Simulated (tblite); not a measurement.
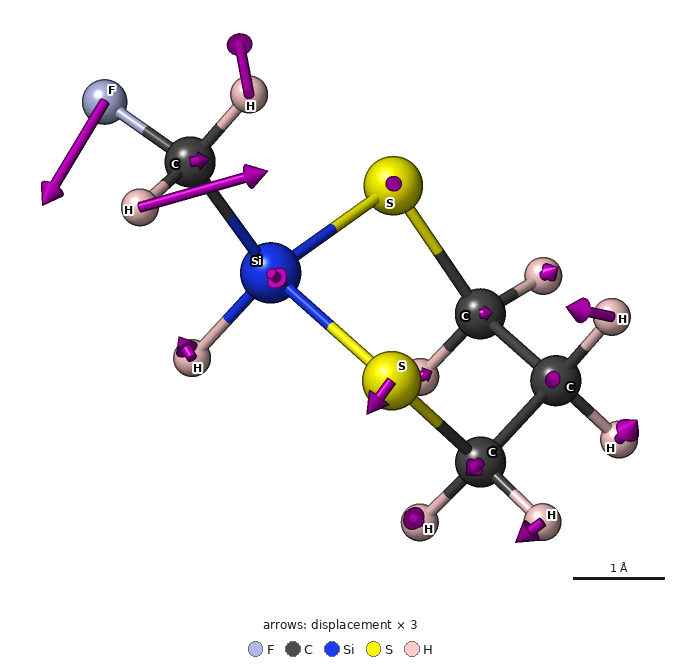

A relaxation of C4H9FS2Si. The starting structure is drawn; purple arrows show the displacements, 3 times their true length. The two geometries are superimposed by the best rigid fit.

Style: ball-and-stick. Shown from a free direction.

Method: GFN2-xTB geometry optimisation, gas phase (tblite 0.8.0). 

Question: Describe the change and its energy.

Answer: An H atom moves most after the best rigid fit: 0.53 Å. Largest moves by element: H 0.53 Å, F 0.50 Å, S 0.16 Å, Si 0.11 Å, C 0.09 Å. Near-neighbour distances that change, for instance: C–Si 1.828 → 1.903 Å, S–Si 2.162 → 2.139 Å, C–H 1.112 → 1.090 Å, H–Si 1.480 → 1.459 Å. Among the angles between lasting bonds that change: S–Si–S 102.4° → 109.0°, Si–S–C 103.1° → 98.8°, C–Si–H 115.3° → 111.2°. Among other motions, torsion angles change about C–Si by about 30°. After 97 geometry steps the energy has fallen by 18.2 kJ/mol.

Time and hardware: the GFN2-xTB geometry optimisation behind this (17 atoms in its input) took 2 s of wall time on one thread of Intel Xeon at 2.7 GHz, with a peak memory of 0.18 GiB. The host was shared with other jobs, which can slow a run.
